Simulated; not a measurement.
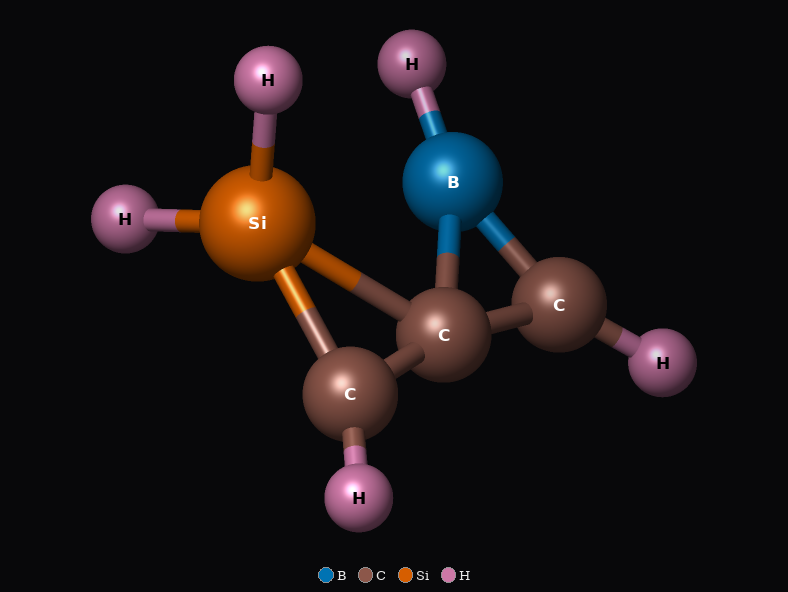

The picture shows the input geometry.

The calculation was set up as follows.

```yaml
crystal:
  periodic: [false, false, false]
  atoms:
    - {symbol: B, position_ang: [-0.864940, 0.396558, -0.872079]}
    - {symbol: C, position_ang: [-0.590679, -0.908866, -1.354941]}
    - {symbol: C, position_ang: [0.185470, -0.717274, -0.226836]}
    - {symbol: C, position_ang: [1.044532, -0.827003, 0.815327]}
    - {symbol: Si, position_ang: [0.384708, 0.794425, 0.999391]}
    - {symbol: H, position_ang: [-1.439203, 1.431236, -0.951419]}
    - {symbol: H, position_ang: [-0.725481, -1.718648, -2.049430]}
    - {symbol: H, position_ang: [1.683130, -1.635039, 1.125012]}
    - {symbol: H, position_ang: [-0.700209, 1.119495, 1.956395]}
    - {symbol: H, position_ang: [1.105771, 2.013815, 0.561483]}
basis:
  gaussian: {orbitals: def2-SVP}
hamiltonian: {xc: {name: revPBE}, dispersion: d3bjatm}
md: {timestep: 1 fs, n_steps: 20, ensemble: nve, temperature: 1000, initial_velocities: maxwell_boltzmann, seed: 192}
```

It was started with:

```sh
dft run in.yaml --threads 2 --pin off --events-out ev --progress --plain --max-ram 4352MiB
```

Result (its end):

```
mean field -11734.59873835 eV, -431.2385496376 hartree, gradient 2.4e-5 eV, S^2 0.000000; 1 other end points of the search recorded, 0 dependent functions left out
the calculation of the forces begins
reference -11734.59878323 eV, -431.2385512868 hartree; 21, 21 occupied and 78, 78 virtual orbitals, 1114 factors
md step    20: t =    20.00 fs  T =   492.1 K  F+E_penalty+E_count = -11735.17062387 eV  E_kin = 0.508919 eV  conserved = -11734.66170448 eV  (32 SCF iters, 3 dispersion substeps)
Total energy: -11735.17066875 eV, -431.2595676923 hartree
Atom 0 at    -0.828251     0.454913    -0.865267 Å, force    -0.744043     0.987590     0.865828 eV/Å
Atom 1 at    -0.611991    -0.882303    -1.347912 Å, force     0.889691     0.383908     0.564098 eV/Å
Atom 2 at     0.279351    -0.818665    -0.267454 Å, force    -0.621772     0.249074    -0.014789 eV/Å
Atom 3 at     1.049315    -0.865127     0.850274 Å, force    -0.452662     0.775180    -0.446582 eV/Å
Atom 4 at     0.362399     0.825451     0.965524 Å, force    -2.924222    -2.034956     1.782040 eV/Å
Atom 5 at    -1.724250     1.331730    -0.763858 Å, force     0.707768    -0.547526    -0.347775 eV/Å
Atom 6 at    -1.047643    -1.696277    -1.872043 Å, force    -0.372677    -0.968890    -0.788880 eV/Å
Atom 7 at     1.744140    -1.595759     1.220254 Å, force     0.504878    -0.532534     0.228002 eV/Å
Atom 8 at    -0.898308     1.072455     2.082982 Å, force     1.598122    -0.261031    -1.398323 eV/Å
Atom 9 at     1.156478     1.954342     0.829063 Å, force     1.414918     1.949184    -0.443618 eV/Å
Dipole moment:     0.119897     0.013614     0.076540 e Å
```

The calculation finished and met its thresholds.

Time and hardware: the run behind this (10 atoms in its input) needed 27 s of wall time on 2 threads of AMD EPYC 7B13. The host was shared, so the time is rough. The program was a development build.
